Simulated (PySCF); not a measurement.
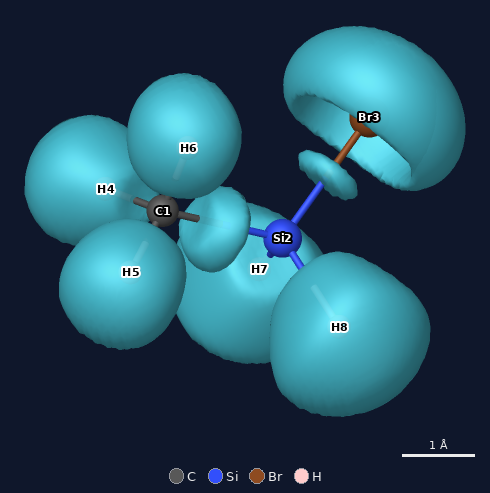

CH₅BrSi (SMILES C[SiH2]Br). Isosurface of the ELF at 0.8 (cyan), seen at a tilt. Core shells and regions of very low density are left out.

Geometry: GFN2-xTB, MD frame at 250 fs, 600 K.

These are results of PBE0/def2-SVPD, SCF density, gas phase (PySCF), not measurements.

```xyz
8

C    -1.0790    1.0936    1.3509
Si    0.2133    0.2892    0.1594
Br    2.1245    1.2490    0.0386
H    -1.5879    1.9895    0.8448
H    -1.9161    0.4456    1.6056
H    -0.3579    1.4544    2.0601
H    -0.2219    0.6475   -1.4194
H     0.2568   -1.2924    0.2198
```

What do the ELF domains correspond to?

Answer. At this value the surface marks out one region between bonded Br–Si atoms (shared pairs), one region between bonded C–Si atoms (shared pairs), five regions around hydrogen nuclei and one ring or bowl of non-bonding electrons around Br.

Values along some short contacts:
C–Si (1.93 Å): the ELF peaks at about 0.95 between the atoms: localised, covalent bonding. Si–Br (2.14 Å): the ELF peaks at about 0.85 between the atoms; a polar covalent bond.

Cost: the TDDFT PBE0/def2-SVPD run behind this (8 atoms in its input) needed 11 s (wall time) on one thread (processor not recorded).
